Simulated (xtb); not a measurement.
Geometry relaxation of BHS (part 1 of 2)

The run: geometry relaxation of BHS (hydrogen boron sulfide), SMILES B=S. Method and program: GFN2-xTB, ALPB solvent thf (xtb 6.7.1).

The geometry was optimised with GFN2-xTB.

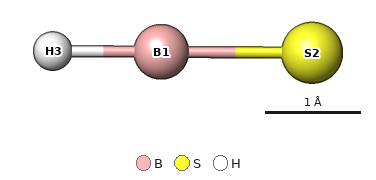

Fig. 1: The structure as given in the input (ball-and-stick view, seen on its broad side; atoms are numbered from 1 in the order of the input).

### Input (mol.xyz)
```
3

B     -0.04087100    -0.01518700     0.14260300
S      0.39534800     0.14614800    -1.38000400
H     -0.35447700    -0.13096100     1.23739100
```

### File xcontrol
```
$gbsa
   gbsagrid=tight
$end
```

Hardware: 1 thread of Intel Xeon (Sapphire Rapids), 32 GiB of memory available, shared host.

Run as:
```bash
xtb mol.xyz --opt --gfn 2 --alpb thf -I xcontrol | tee out.txt
```

### The program's output
```
* xtb version 6.7.1
   ID    Z sym.   atoms
    1    5 B      1
    2   16 S      2
    3    1 H      3

           -------------------------------------------------
          |                Calculation Setup                |
           -------------------------------------------------

          program call               : xtb mol.xyz --opt --gfn 2 --alpb thf -I xcontrol
          coordinate file            : mol.xyz
          omp threads                :                     1

           -------------------------------------------------
          |                 G F N 2 - x T B                 |
           -------------------------------------------------

      * Hamiltonian:
        H0-scaling (s, p, d)           1.850000    2.230000    2.230000
        zeta-weighting                 0.500000
      * Dispersion:
        s8                             2.700000
        a1                             0.520000
        a2                             5.000000
        s9                             5.000000
      * Repulsion:
        kExp                           1.500000    1.000000
        rExp                           1.000000
      * Coulomb:
        alpha                          2.000000
        third order                    shell-resolved
        anisotropic                    true
        a3                             3.000000
        a5                             4.000000
        cn-shift                       1.200000
        cn-exp                         4.000000
        max-rad                        5.000000

      * Solvation model:               ALPB
        Solvent                        thf
        Parameter file                 internal GFN2-xTB/ALPB
        Dielectric constant                7.6000E+00
        Reference state                gsolv [1 M gas/solution]
        Free energy shift                  5.3248E-03 Eh       3.3414E+00 kcal/mol
        Temperature                        2.9815E+02 K
        Density                            8.8300E-01 kg/L
        Solvent mass                       7.2106E+01 g/mol
        Interaction kernel             P16
        Born radius scaling (c1)           1.7311E+00
        Born radii integrator          GBOBC
        Born offset                        0.0000E+00 a0       0.0000E+00 AA
        H-bond correction              true
        Ion screening                  false
        Surface tension                    1.0000E-05 Eh       1.5569E+01 dyn/cm
        Grid points                               974 per atom

          ...................................................
          :                      SETUP                      :
          :.................................................:
          :  # basis functions                  15          :
          :  # atomic orbitals                  14          :
          :  # shells                            6          :
          :  # electrons                        10          :
          :  max. iterations                   250          :
          :  Hamiltonian                  GFN2-xTB          :
          :  restarted?                      false          :
          :  GBSA solvation                   true          :
          :  PC potential                    false          :
          :  electronic temp.          300.0000000     K    :
          :  accuracy                    1.0000000          :
          :  -> integral cutoff          0.2500000E+02      :
          :  -> integral neglect         0.1000000E-07      :
          :  -> SCF convergence          0.1000000E-05 Eh   :
          :  -> wf. convergence          0.1000000E-03 e    :
          :  Broyden damping             0.4000000          :
          :  net charge                          0          :
          :  unpaired electrons                  0          :
          ...................................................

 iter      E             dE          RMSdq      gap      omega  full diag
   1     -4.9239687 -0.492397E+01  0.141E+01    5.57       0.0  T
   2     -4.8671577  0.568109E-01  0.137E+01    4.26       1.0  T
   3     -5.0136848 -0.146527E+00  0.702E+00    5.16       1.0  T
   4     -5.0556649 -0.419801E-01  0.258E+00    4.76       1.0  T
   5     -4.9382265  0.117438E+00  0.597E+00    5.68       1.0  T
   6     -5.0563097 -0.118083E+00  0.756E-01    4.84       1.0  T
   7     -5.0570390 -0.729238E-03  0.435E-01    4.79       1.0  T
   8     -5.0567938  0.245148E-03  0.318E-01    4.82       1.0  T
   9     -5.0570501 -0.256237E-03  0.887E-02    4.79       1.0  T
  10     -5.0570701 -0.200240E-04  0.371E-02    4.79       1.6  T
  11     -5.0570745 -0.438890E-05  0.431E-03    4.78      13.4  T
  12     -5.0570745 -0.388358E-08  0.272E-03    4.78      21.3  T
  13     -5.0570745 -0.737835E-08  0.868E-05    4.78     665.4  T
  14     -5.0570745 -0.143237E-10  0.272E-05    4.78    2123.1  T

   *** convergence criteria satisfied after 14 iterations ***

         #    Occupation            Energy/Eh            Energy/eV
      -------------------------------------------------------------
         1        2.0000           -0.7095250             -19.3072
         2        2.0000           -0.5155087             -14.0277
         3        2.0000           -0.4536503             -12.3445
         4        2.0000           -0.4235699             -11.5259
         5        2.0000           -0.4235699             -11.5259 (HOMO)
         6                         -0.2477506              -6.7416 (LUMO)
         7                         -0.2477506              -6.7416
         8                         -0.0637932              -1.7359
         9                         -0.0061998              -0.1687
        10                         -0.0061998              -0.1687
       ...                                ...                  ...
        14                          1.2313672              33.5072
      -------------------------------------------------------------
                  HL-Gap            0.1758193 Eh            4.7843 eV
             Fermi-level           -0.3356603 Eh           -9.1338 eV

 SCC (total)                   0 d,  0 h,  0 min,  0.002 sec
 SCC setup                      ...        0 min,  0.000 sec (  9.796%)
 Dispersion                     ...        0 min,  0.000 sec (  0.786%)
 classical contributions        ...        0 min,  0.000 sec (  0.238%)
 integral evaluation            ...        0 min,  0.000 sec ( 13.877%)
 iterations                     ...        0 min,  0.001 sec ( 58.282%)
 molecular gradient             ...        0 min,  0.000 sec ( 14.160%)
 printout                       ...        0 min,  0.000 sec (  2.415%)

         :::::::::::::::::::::::::::::::::::::::::::::::::::::
         ::                     SUMMARY                     ::
         :::::::::::::::::::::::::::::::::::::::::::::::::::::
         :: total energy              -5.000403238825 Eh    ::
         :: total w/o Gsasa/hb        -4.995600532030 Eh    ::
         :: gradient norm              0.002470014411 Eh/a0 ::
         :: HOMO-LUMO gap              4.784287143942 eV    ::
         ::.................................................::
         :: SCC energy                -5.057074502931 Eh    ::
         :: -> isotropic ES            0.022319375165 Eh    ::
         :: -> anisotropic ES          0.001105705614 Eh    ::
         :: -> anisotropic XC          0.001447672654 Eh    ::
         :: -> dispersion             -0.000927880931 Eh    ::
         :: -> Gsolv                  -0.005435970271 Eh    ::
         ::    -> Gelec               -0.000633263476 Eh    ::
         ::    -> Gsasa               -0.010046336100 Eh    ::
         ::    -> Ghb                 -0.000081186139 Eh    ::
         ::    -> Gshift               0.005324815444 Eh    ::
         :: repulsion energy           0.056671264105 Eh    ::
         :: add. restraining           0.000000000000 Eh    ::
         :: total charge               0.000000000000 e     ::
         :::::::::::::::::::::::::::::::::::::::::::::::::::::

      -----------------------------------------------------------
     |                   =====================                   |
     |                        A N C O P T                        |
     |                   =====================                   |
     |               Approximate Normal Coordinate               |
     |                Rational Function Optimizer                |
      -----------------------------------------------------------
      -----------------------------------------------------------
     |                   =====================                   |
     |                        A N C O P T                        |
     |                   =====================                   |
     |               Approximate Normal Coordinate               |
     |                Rational Function Optimizer                |
      -----------------------------------------------------------

          ...................................................
          :                      SETUP                      :
          :.................................................:
          :   optimization level            normal          :
          :   max. optcycles                   200          :
          :   ANC micro-cycles                  20          :
          :   degrees of freedom                 4          :
          :.................................................:
          :   RF solver                   davidson          :
          :   write xtbopt.log                true          :
          :   linear (good luck)              true          :
          :   energy convergence         0.5000000E-05 Eh   :
          :   grad. convergence          0.1000000E-02 Eh/α :
          :   maxmium RF displ.          1.0000000          :
          :   Hlow (freq-cutoff)         0.1000000E-01      :
          :   Hmax (freq-cutoff)         5.0000000          :
          :   S6 in model hess.         20.0000000          :
          ...................................................

generating ANC from exact Hessian ...
Using Lindh-Hessian (1995)
 Shifting diagonal of input Hessian by    1.0258739524878475E-002
 Lowest  eigenvalues of input Hessian
    0.010000    0.000000    0.000000    0.000000    0.000000    0.000000
    0.235804    0.476182    1.878092
 Highest eigenvalues
    0.000000    0.000000    0.000000    0.235804    0.476182    1.878092

........................................................................
.............................. CYCLE    1 ..............................
........................................................................

 iter      E             dE          RMSdq      gap      omega  full diag
   1     -5.0570745 -0.505707E+01  0.128E-06    4.78       0.0  T
   2     -5.0570745 -0.621725E-14  0.118E-06    4.78   48939.2  T
   3     -5.0570745  0.177636E-14  0.403E-07    4.78  100000.0  T
     SCC iter.                  ...        0 min,  0.000 sec
     gradient                   ...        0 min,  0.000 sec
 * total energy  :    -5.0004032 Eh     change       -0.1926459E-11 Eh
   gradient norm :     0.0024698 Eh/α   predicted     0.0000000E+00 (-100.00%)
   displ. norm   :     0.0017630 α      lambda       -0.3767957E-05
   maximum displ.:     0.0012790 α      in ANC's #4, #3, #1, ...

........................................................................
.............................. CYCLE    2 ..............................
........................................................................
```

Run time: the xtb run behind this (3 atoms in its input) took 0.03 s on one thread of Intel Xeon Platinum 8488C (Sapphire Rapids). The machine was shared with other jobs.
